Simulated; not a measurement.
## C$_{4}$H$_{7}$FS: molecular dynamics (part 2 of 3)

The same run, continued: C$_{4}$H$_{7}$FS; RKS PBE-D4/def2-SVP. It belongs to a series of runs on one base structure; here: dynamics from the highest image of the converged band.

Geometry of the input (Å):
```
C  -1.0262  -1.6473  0.8755
C  0.0506  -0.8740  0.6520
C  0.4686  -0.3663  -0.7057
C  -0.0983  1.0108  -1.0304
F  -1.4658  0.9758  -1.0053
S  0.5694  2.4040  -0.1332
H  -1.6464  -2.0187  0.0425
H  -1.3289  -1.9373  1.8939
H  0.6379  -0.5092  1.5147
H  1.5746  -0.3299  -0.7941
H  0.1062  -1.0547  -1.4998
H  1.4379  1.9353  -1.1634
H  0.7408  2.3767  1.3681
```

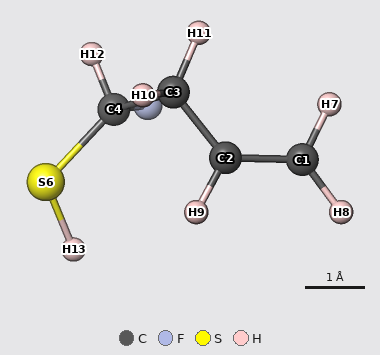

Fig. 1: The geometry at step 138 of the log (ball-and-stick view, seen at a tilt; atoms are numbered from 1 in the order of the input).

### Output, continued
```
md step    84: t =    42.00 fs  T =  2283.0 K  F+E_penalty+E_count = -17791.30984053 eV  E_kin = 3.246174 eV  conserved = -17788.06366635 eV  (33 SCF iters, 5 dispersion substeps)
md step    85: t =    42.50 fs  T =  2283.8 K  F+E_penalty+E_count = -17791.30999952 eV  E_kin = 3.247272 eV  conserved = -17788.06272721 eV  (32 SCF iters, 5 dispersion substeps)
md step    86: t =    43.00 fs  T =  2175.2 K  F+E_penalty+E_count = -17791.15177040 eV  E_kin = 3.092846 eV  conserved = -17788.05892427 eV  (33 SCF iters, 5 dispersion substeps)
md step    87: t =    43.50 fs  T =  1989.8 K  F+E_penalty+E_count = -17790.88420554 eV  E_kin = 2.829256 eV  conserved = -17788.05494960 eV  (33 SCF iters, 5 dispersion substeps)
md step    88: t =    44.00 fs  T =  1765.4 K  F+E_penalty+E_count = -17790.56206787 eV  E_kin = 2.510178 eV  conserved = -17788.05189020 eV  (32 SCF iters, 5 dispersion substeps)
md step    89: t =    44.50 fs  T =  1531.1 K  F+E_penalty+E_count = -17790.22675921 eV  E_kin = 2.176997 eV  conserved = -17788.04976233 eV  (33 SCF iters, 5 dispersion substeps)
md step    90: t =    45.00 fs  T =  1306.9 K  F+E_penalty+E_count = -17789.90673983 eV  E_kin = 1.858281 eV  conserved = -17788.04845873 eV  (32 SCF iters, 5 dispersion substeps)
md step    91: t =    45.50 fs  T =  1104.4 K  F+E_penalty+E_count = -17789.61797528 eV  E_kin = 1.570349 eV  conserved = -17788.04762648 eV  (34 SCF iters, 5 dispersion substeps)
md step    92: t =    46.00 fs  T =   932.3 K  F+E_penalty+E_count = -17789.37286717 eV  E_kin = 1.325580 eV  conserved = -17788.04728681 eV  (34 SCF iters, 5 dispersion substeps)
md step    93: t =    46.50 fs  T =   794.5 K  F+E_penalty+E_count = -17789.17700050 eV  E_kin = 1.129711 eV  conserved = -17788.04728901 eV  (33 SCF iters, 5 dispersion substeps)
md step    94: t =    47.00 fs  T =   691.1 K  F+E_penalty+E_count = -17789.03006807 eV  E_kin = 0.982601 eV  conserved = -17788.04746697 eV  (34 SCF iters, 5 dispersion substeps)
md step    95: t =    47.50 fs  T =   619.8 K  F+E_penalty+E_count = -17788.92899339 eV  E_kin = 0.881322 eV  conserved = -17788.04767121 eV  (34 SCF iters, 5 dispersion substeps)
md step    96: t =    48.00 fs  T =   578.5 K  F+E_penalty+E_count = -17788.87032338 eV  E_kin = 0.822522 eV  conserved = -17788.04780101 eV  (34 SCF iters, 5 dispersion substeps)
md step    97: t =    48.50 fs  T =   565.4 K  F+E_penalty+E_count = -17788.85179375 eV  E_kin = 0.803973 eV  conserved = -17788.04782104 eV  (34 SCF iters, 3 dispersion substeps)
md step    98: t =    49.00 fs  T =   580.3 K  F+E_penalty+E_count = -17788.87290498 eV  E_kin = 0.825155 eV  conserved = -17788.04775032 eV  (34 SCF iters, 3 dispersion substeps)
md step    99: t =    49.50 fs  T =   623.8 K  F+E_penalty+E_count = -17788.93465225 eV  E_kin = 0.887010 eV  conserved = -17788.04764206 eV  (34 SCF iters, 3 dispersion substeps)
md step   100: t =    50.00 fs  T =   697.0 K  F+E_penalty+E_count = -17789.03865177 eV  E_kin = 0.991074 eV  conserved = -17788.04757815 eV  (34 SCF iters, 3 dispersion substeps)
md step   101: t =    50.50 fs  T =   800.2 K  F+E_penalty+E_count = -17789.18545179 eV  E_kin = 1.137753 eV  conserved = -17788.04769900 eV  (33 SCF iters, 3 dispersion substeps)
md step   102: t =    51.00 fs  T =   930.8 K  F+E_penalty+E_count = -17789.37165469 eV  E_kin = 1.323484 eV  conserved = -17788.04817056 eV  (33 SCF iters, 3 dispersion substeps)
md step   103: t =    51.50 fs  T =  1085.6 K  F+E_penalty+E_count = -17789.59285718 eV  E_kin = 1.543505 eV  conserved = -17788.04935184 eV  (33 SCF iters, 3 dispersion substeps)
md step   104: t =    52.00 fs  T =  1253.8 K  F+E_penalty+E_count = -17789.83472531 eV  E_kin = 1.782796 eV  conserved = -17788.05192960 eV  (32 SCF iters, 3 dispersion substeps)
md step   105: t =    52.50 fs  T =  1410.6 K  F+E_penalty+E_count = -17790.06248256 eV  E_kin = 2.005609 eV  conserved = -17788.05687358 eV  (33 SCF iters, 3 dispersion substeps)
md step   106: t =    53.00 fs  T =  1508.8 K  F+E_penalty+E_count = -17790.20988989 eV  E_kin = 2.145326 eV  conserved = -17788.06456378 eV  (33 SCF iters, 3 dispersion substeps)
md step   107: t =    53.50 fs  T =  1483.2 K  F+E_penalty+E_count = -17790.18098557 eV  E_kin = 2.108861 eV  conserved = -17788.07212506 eV  (33 SCF iters, 3 dispersion substeps)
md step   108: t =    54.00 fs  T =  1290.8 K  F+E_penalty+E_count = -17789.90486871 eV  E_kin = 1.835298 eV  conserved = -17788.06957037 eV  (33 SCF iters, 3 dispersion substeps)
md step   109: t =    54.50 fs  T =  1007.4 K  F+E_penalty+E_count = -17789.47933261 eV  E_kin = 1.432328 eV  conserved = -17788.04700482 eV  (34 SCF iters, 3 dispersion substeps)
md step   110: t =    55.00 fs  T =   873.8 K  F+E_penalty+E_count = -17789.26697607 eV  E_kin = 1.242450 eV  conserved = -17788.02452570 eV  (34 SCF iters, 3 dispersion substeps)
md step   111: t =    55.50 fs  T =  1085.4 K  F+E_penalty+E_count = -17789.58107117 eV  E_kin = 1.543347 eV  conserved = -17788.03772440 eV  (32 SCF iters, 3 dispersion substeps)
md step   112: t =    56.00 fs  T =  1527.9 K  F+E_penalty+E_count = -17790.23905757 eV  E_kin = 2.172439 eV  conserved = -17788.06661856 eV  (32 SCF iters, 3 dispersion substeps)
md step   113: t =    56.50 fs  T =  1923.2 K  F+E_penalty+E_count = -17790.81136234 eV  E_kin = 2.734487 eV  conserved = -17788.07687489 eV  (32 SCF iters, 3 dispersion substeps)
md step   114: t =    57.00 fs  T =  2125.1 K  F+E_penalty+E_count = -17791.09265365 eV  E_kin = 3.021631 eV  conserved = -17788.07102228 eV  (32 SCF iters, 3 dispersion substeps)
md step   115: t =    57.50 fs  T =  2150.1 K  F+E_penalty+E_count = -17791.11916375 eV  E_kin = 3.057143 eV  conserved = -17788.06202077 eV  (32 SCF iters, 3 dispersion substeps)
md step   116: t =    58.00 fs  T =  2069.6 K  F+E_penalty+E_count = -17790.99810862 eV  E_kin = 2.942652 eV  conserved = -17788.05545642 eV  (33 SCF iters, 3 dispersion substeps)
md step   117: t =    58.50 fs  T =  1945.0 K  F+E_penalty+E_count = -17790.81728056 eV  E_kin = 2.765491 eV  conserved = -17788.05178977 eV  (32 SCF iters, 3 dispersion substeps)
md step   118: t =    59.00 fs  T =  1811.8 K  F+E_penalty+E_count = -17790.62609670 eV  E_kin = 2.576158 eV  conserved = -17788.04993907 eV  (33 SCF iters, 3 dispersion substeps)
md step   119: t =    59.50 fs  T =  1684.7 K  F+E_penalty+E_count = -17790.44436596 eV  E_kin = 2.395342 eV  conserved = -17788.04902427 eV  (32 SCF iters, 3 dispersion substeps)
md step   120: t =    60.00 fs  T =  1571.5 K  F+E_penalty+E_count = -17790.28316324 eV  E_kin = 2.234487 eV  conserved = -17788.04867667 eV  (33 SCF iters, 3 dispersion substeps)
md step   121: t =    60.50 fs  T =  1477.5 K  F+E_penalty+E_count = -17790.14946754 eV  E_kin = 2.100820 eV  conserved = -17788.04864720 eV  (32 SCF iters, 3 dispersion substeps)
md step   122: t =    61.00 fs  T =  1402.9 K  F+E_penalty+E_count = -17790.04354844 eV  E_kin = 1.994775 eV  conserved = -17788.04877363 eV  (33 SCF iters, 3 dispersion substeps)
md step   123: t =    61.50 fs  T =  1346.2 K  F+E_penalty+E_count = -17789.96305645 eV  E_kin = 1.914086 eV  conserved = -17788.04897029 eV  (32 SCF iters, 3 dispersion substeps)
md step   124: t =    62.00 fs  T =  1305.0 K  F+E_penalty+E_count = -17789.90467568 eV  E_kin = 1.855495 eV  conserved = -17788.04918117 eV  (33 SCF iters, 3 dispersion substeps)
md step   125: t =    62.50 fs  T =  1276.9 K  F+E_penalty+E_count = -17789.86500258 eV  E_kin = 1.815634 eV  conserved = -17788.04936842 eV  (32 SCF iters, 3 dispersion substeps)
md step   126: t =    63.00 fs  T =  1260.0 K  F+E_penalty+E_count = -17789.84112217 eV  E_kin = 1.791610 eV  conserved = -17788.04951263 eV  (32 SCF iters, 3 dispersion substeps)
md step   127: t =    63.50 fs  T =  1252.8 K  F+E_penalty+E_count = -17789.83092400 eV  E_kin = 1.781314 eV  conserved = -17788.04960984 eV  (32 SCF iters, 3 dispersion substeps)
md step   128: t =    64.00 fs  T =  1254.4 K  F+E_penalty+E_count = -17789.83319266 eV  E_kin = 1.783527 eV  conserved = -17788.04966579 eV  (32 SCF iters, 3 dispersion substeps)
md step   129: t =    64.50 fs  T =  1264.5 K  F+E_penalty+E_count = -17789.84757498 eV  E_kin = 1.797890 eV  conserved = -17788.04968462 eV  (33 SCF iters, 3 dispersion substeps)
md step   130: t =    65.00 fs  T =  1283.5 K  F+E_penalty+E_count = -17789.87455430 eV  E_kin = 1.824888 eV  conserved = -17788.04966594 eV  (32 SCF iters, 3 dispersion substeps)
md step   131: t =    65.50 fs  T =  1312.2 K  F+E_penalty+E_count = -17789.91535474 eV  E_kin = 1.865719 eV  conserved = -17788.04963620 eV  (32 SCF iters, 3 dispersion substeps)
md step   132: t =    66.00 fs  T =  1351.1 K  F+E_penalty+E_count = -17789.97080487 eV  E_kin = 1.921095 eV  conserved = -17788.04970953 eV  (32 SCF iters, 3 dispersion substeps)
md step   133: t =    66.50 fs  T =  1398.3 K  F+E_penalty+E_count = -17790.03830750 eV  E_kin = 1.988246 eV  conserved = -17788.05006138 eV  (32 SCF iters, 3 dispersion substeps)
md step   134: t =    67.00 fs  T =  1454.0 K  F+E_penalty+E_count = -17790.11840717 eV  E_kin = 2.067438 eV  conserved = -17788.05096914 eV  (32 SCF iters, 3 dispersion substeps)
md step   135: t =    67.50 fs  T =  1513.7 K  F+E_penalty+E_count = -17790.20566077 eV  E_kin = 2.152333 eV  conserved = -17788.05332771 eV  (32 SCF iters, 3 dispersion substeps)
md step   136: t =    68.00 fs  T =  1554.6 K  F+E_penalty+E_count = -17790.26817811 eV  E_kin = 2.210390 eV  conserved = -17788.05778832 eV  (32 SCF iters, 3 dispersion substeps)
md step   137: t =    68.50 fs  T =  1536.2 K  F+E_penalty+E_count = -17790.24827960 eV  E_kin = 2.184259 eV  conserved = -17788.06402016 eV  (32 SCF iters, 3 dispersion substeps)
md step   138: t =    69.00 fs  T =  1411.2 K  F+E_penalty+E_count = -17790.07475685 eV  E_kin = 2.006577 eV  conserved = -17788.06818023 eV  (32 SCF iters, 3 dispersion substeps)
md step   139: t =    69.50 fs  T =  1169.3 K  F+E_penalty+E_count = -17789.72411590 eV  E_kin = 1.662580 eV  conserved = -17788.06153572 eV  (32 SCF iters, 3 dispersion substeps)
md step   140: t =    70.00 fs  T =   910.6 K  F+E_penalty+E_count = -17789.33610970 eV  E_kin = 1.294681 eV  conserved = -17788.04142873 eV  (32 SCF iters, 3 dispersion substeps)
md step   141: t =    70.50 fs  T =   833.8 K  F+E_penalty+E_count = -17789.21531633 eV  E_kin = 1.185586 eV  conserved = -17788.02972988 eV  (31 SCF iters, 3 dispersion substeps)
md step   142: t =    71.00 fs  T =  1039.0 K  F+E_penalty+E_count = -17789.52222811 eV  E_kin = 1.477244 eV  conserved = -17788.04498455 eV  (32 SCF iters, 3 dispersion substeps)
md step   143: t =    71.50 fs  T =  1390.5 K  F+E_penalty+E_count = -17790.04256910 eV  E_kin = 1.977126 eV  conserved = -17788.06544269 eV  (32 SCF iters, 3 dispersion substeps)
md step   144: t =    72.00 fs  T =  1681.2 K  F+E_penalty+E_count = -17790.46140600 eV  E_kin = 2.390418 eV  conserved = -17788.07098797 eV  (32 SCF iters, 3 dispersion substeps)
md step   145: t =    72.50 fs  T =  1819.6 K  F+E_penalty+E_count = -17790.65314335 eV  E_kin = 2.587167 eV  conserved = -17788.06597628 eV  (32 SCF iters, 3 dispersion substeps)
md step   146: t =    73.00 fs  T =  1825.5 K  F+E_penalty+E_count = -17790.65477566 eV  E_kin = 2.595560 eV  conserved = -17788.05921551 eV  (32 SCF iters, 3 dispersion substeps)
md step   147: t =    73.50 fs  T =  1752.8 K  F+E_penalty+E_count = -17790.54653153 eV  E_kin = 2.492240 eV  conserved = -17788.05429112 eV  (32 SCF iters, 3 dispersion substeps)
md step   148: t =    74.00 fs  T =  1647.2 K  F+E_penalty+E_count = -17790.39356314 eV  E_kin = 2.342112 eV  conserved = -17788.05145139 eV  (32 SCF iters, 3 dispersion substeps)
md step   149: t =    74.50 fs  T =  1537.0 K  F+E_penalty+E_count = -17790.23544860 eV  E_kin = 2.185349 eV  conserved = -17788.05009990 eV  (32 SCF iters, 3 dispersion substeps)
md step   150: t =    75.00 fs  T =  1431.9 K  F+E_penalty+E_count = -17790.08536940 eV  E_kin = 2.035930 eV  conserved = -17788.04943962 eV  (32 SCF iters, 3 dispersion substeps)
md step   151: t =    75.50 fs  T =  1335.0 K  F+E_penalty+E_count = -17789.94735199 eV  E_kin = 1.898200 eV  conserved = -17788.04915246 eV  (32 SCF iters, 3 dispersion substeps)
md step   152: t =    76.00 fs  T =  1250.6 K  F+E_penalty+E_count = -17789.82734737 eV  E_kin = 1.778241 eV  conserved = -17788.04910605 eV  (33 SCF iters, 3 dispersion substeps)
md step   153: t =    76.50 fs  T =  1179.7 K  F+E_penalty+E_count = -17789.72652751 eV  E_kin = 1.677408 eV  conserved = -17788.04911939 eV  (32 SCF iters, 3 dispersion substeps)
md step   154: t =    77.00 fs  T =  1121.9 K  F+E_penalty+E_count = -17789.64435671 eV  E_kin = 1.595254 eV  conserved = -17788.04910321 eV  (32 SCF iters, 3 dispersion substeps)
md step   155: t =    77.50 fs  T =  1077.2 K  F+E_penalty+E_count = -17789.58071944 eV  E_kin = 1.531678 eV  conserved = -17788.04904158 eV  (33 SCF iters, 3 dispersion substeps)
md step   156: t =    78.00 fs  T =  1046.0 K  F+E_penalty+E_count = -17789.53626634 eV  E_kin = 1.487298 eV  conserved = -17788.04896835 eV  (32 SCF iters, 3 dispersion substeps)
md step   157: t =    78.50 fs  T =  1028.9 K  F+E_penalty+E_count = -17789.51191284 eV  E_kin = 1.462981 eV  conserved = -17788.04893195 eV  (33 SCF iters, 3 dispersion substeps)
md step   158: t =    79.00 fs  T =  1026.2 K  F+E_penalty+E_count = -17789.50812244 eV  E_kin = 1.459168 eV  conserved = -17788.04895405 eV  (34 SCF iters, 3 dispersion substeps)
md step   159: t =    79.50 fs  T =  1037.8 K  F+E_penalty+E_count = -17789.52458576 eV  E_kin = 1.475572 eV  conserved = -17788.04901382 eV  (34 SCF iters, 3 dispersion substeps)
md step   160: t =    80.00 fs  T =  1063.0 K  F+E_penalty+E_count = -17789.56053471 eV  E_kin = 1.511469 eV  conserved = -17788.04906593 eV  (34 SCF iters, 3 dispersion substeps)
md step   161: t =    80.50 fs  T =  1101.6 K  F+E_penalty+E_count = -17789.61541082 eV  E_kin = 1.566330 eV  conserved = -17788.04908110 eV  (31 SCF iters, 3 dispersion substeps)
md step   162: t =    81.00 fs  T =  1153.6 K  F+E_penalty+E_count = -17789.68929799 eV  E_kin = 1.640223 eV  conserved = -17788.04907543 eV  (33 SCF iters, 3 dispersion substeps)
md step   163: t =    81.50 fs  T =  1219.1 K  F+E_penalty+E_count = -17789.78252680 eV  E_kin = 1.733396 eV  conserved = -17788.04913036 eV  (33 SCF iters, 3 dispersion substeps)
md step   164: t =    82.00 fs  T =  1297.0 K  F+E_penalty+E_count = -17789.89351252 eV  E_kin = 1.844114 eV  conserved = -17788.04939816 eV  (33 SCF iters, 3 dispersion substeps)
md step   165: t =    82.50 fs  T =  1383.9 K  F+E_penalty+E_count = -17790.01768837 eV  E_kin = 1.967685 eV  conserved = -17788.05000336 eV  (32 SCF iters, 3 dispersion substeps)
md step   166: t =    83.00 fs  T =  1477.4 K  F+E_penalty+E_count = -17790.15199641 eV  E_kin = 2.100705 eV  conserved = -17788.05129132 eV  (33 SCF iters, 3 dispersion substeps)
md step   167: t =    83.50 fs  T =  1566.7 K  F+E_penalty+E_count = -17790.28145461 eV  E_kin = 2.227598 eV  conserved = -17788.05385706 eV  (32 SCF iters, 3 dispersion substeps)
md step   168: t =    84.00 fs  T =  1626.9 K  F+E_penalty+E_count = -17790.37143209 eV  E_kin = 2.313178 eV  conserved = -17788.05825360 eV  (32 SCF iters, 3 dispersion substeps)
md step   169: t =    84.50 fs  T =  1617.6 K  F+E_penalty+E_count = -17790.36411005 eV  E_kin = 2.300056 eV  conserved = -17788.06405392 eV  (32 SCF iters, 3 dispersion substeps)
md step   170: t =    85.00 fs  T =  1493.6 K  F+E_penalty+E_count = -17790.19153703 eV  E_kin = 2.123731 eV  conserved = -17788.06780600 eV  (32 SCF iters, 3 dispersion substeps)
md step   171: t =    85.50 fs  T =  1244.3 K  F+E_penalty+E_count = -17789.83105831 eV  E_kin = 1.769189 eV  conserved = -17788.06186894 eV  (33 SCF iters, 3 dispersion substeps)
md step   172: t =    86.00 fs  T =   960.0 K  F+E_penalty+E_count = -17789.40827377 eV  E_kin = 1.364977 eV  conserved = -17788.04329702 eV  (33 SCF iters, 3 dispersion substeps)
md step   173: t =    86.50 fs  T =   829.2 K  F+E_penalty+E_count = -17789.20907551 eV  E_kin = 1.178938 eV  conserved = -17788.03013793 eV  (34 SCF iters, 3 dispersion substeps)
md step   174: t =    87.00 fs  T =   968.4 K  F+E_penalty+E_count = -17789.41830721 eV  E_kin = 1.376924 eV  conserved = -17788.04138273 eV  (35 SCF iters, 3 dispersion substeps)
md step   175: t =    87.50 fs  T =  1277.7 K  F+E_penalty+E_count = -17789.87790141 eV  E_kin = 1.816705 eV  conserved = -17788.06119615 eV  (34 SCF iters, 3 dispersion substeps)
md step   176: t =    88.00 fs  T =  1560.7 K  F+E_penalty+E_count = -17790.28807419 eV  E_kin = 2.219085 eV  conserved = -17788.06898959 eV  (33 SCF iters, 3 dispersion substeps)
md step   177: t =    88.50 fs  T =  1710.5 K  F+E_penalty+E_count = -17790.49781524 eV  E_kin = 2.432046 eV  conserved = -17788.06576875 eV  (34 SCF iters, 3 dispersion substeps)
md step   178: t =    89.00 fs  T =  1731.3 K  F+E_penalty+E_count = -17790.52120622 eV  E_kin = 2.461652 eV  conserved = -17788.05955453 eV  (34 SCF iters, 3 dispersion substeps)
md step   179: t =    89.50 fs  T =  1671.9 K  F+E_penalty+E_count = -17790.43175861 eV  E_kin = 2.377209 eV  conserved = -17788.05454936 eV  (32 SCF iters, 3 dispersion substeps)
md step   180: t =    90.00 fs  T =  1578.6 K  F+E_penalty+E_count = -17790.29613071 eV  E_kin = 2.244599 eV  conserved = -17788.05153174 eV  (31 SCF iters, 3 dispersion substeps)
md step   181: t =    90.50 fs  T =  1480.7 K  F+E_penalty+E_count = -17790.15532465 eV  E_kin = 2.105348 eV  conserved = -17788.04997706 eV  (33 SCF iters, 3 dispersion substeps)
md step   182: t =    91.00 fs  T =  1393.0 K  F+E_penalty+E_count = -17790.02991485 eV  E_kin = 1.980662 eV  conserved = -17788.04925299 eV  (33 SCF iters, 3 dispersion substeps)
md step   183: t =    91.50 fs  T =  1321.2 K  F+E_penalty+E_count = -17789.92743944 eV  E_kin = 1.878528 eV  conserved = -17788.04891147 eV  (33 SCF iters, 3 dispersion substeps)
md step   184: t =    92.00 fs  T =  1267.8 K  F+E_penalty+E_count = -17789.85134030 eV  E_kin = 1.802583 eV  conserved = -17788.04875715 eV  (33 SCF iters, 3 dispersion substeps)
md step   185: t =    92.50 fs  T =  1235.0 K  F+E_penalty+E_count = -17789.80461394 eV  E_kin = 1.755927 eV  conserved = -17788.04868667 eV  (33 SCF iters, 3 dispersion substeps)
md step   186: t =    93.00 fs  T =  1223.5 K  F+E_penalty+E_count = -17789.78834772 eV  E_kin = 1.739700 eV  conserved = -17788.04864793 eV  (33 SCF iters, 3 dispersion substeps)
md step   187: t =    93.50 fs  T =  1233.8 K  F+E_penalty+E_count = -17789.80293862 eV  E_kin = 1.754306 eV  conserved = -17788.04863267 eV  (34 SCF iters, 3 dispersion substeps)
md step   188: t =    94.00 fs  T =  1265.8 K  F+E_penalty+E_count = -17789.84850972 eV  E_kin = 1.799861 eV  conserved = -17788.04864833 eV  (34 SCF iters, 3 dispersion substeps)
md step   189: t =    94.50 fs  T =  1319.5 K  F+E_penalty+E_count = -17789.92483853 eV  E_kin = 1.876127 eV  conserved = -17788.04871112 eV  (34 SCF iters, 3 dispersion substeps)
md step   190: t =    95.00 fs  T =  1394.1 K  F+E_penalty+E_count = -17790.03104443 eV  E_kin = 1.982185 eV  conserved = -17788.04885988 eV  (33 SCF iters, 3 dispersion substeps)
md step   191: t =    95.50 fs  T =  1487.9 K  F+E_penalty+E_count = -17790.16478021 eV  E_kin = 2.115606 eV  conserved = -17788.04917376 eV  (33 SCF iters, 3 dispersion substeps)
md step   192: t =    96.00 fs  T =  1597.1 K  F+E_penalty+E_count = -17790.32063598 eV  E_kin = 2.270866 eV  conserved = -17788.04977006 eV  (32 SCF iters, 3 dispersion substeps)
```

Time and hardware: the PBE-D4/def2-SVP dynamics run behind this (13 atoms in its input) took 7.2 min (wall time) on 2 threads of Arm Neoverse V2, with a peak memory of 0.16 GiB. Launch command: `dft run input.yaml --threads 2 --pin off --max-ram 3072MiB --backend cpu --events-out ev --progress --plain --runs-dir out`. The host was shared with other jobs. The program was a development build.
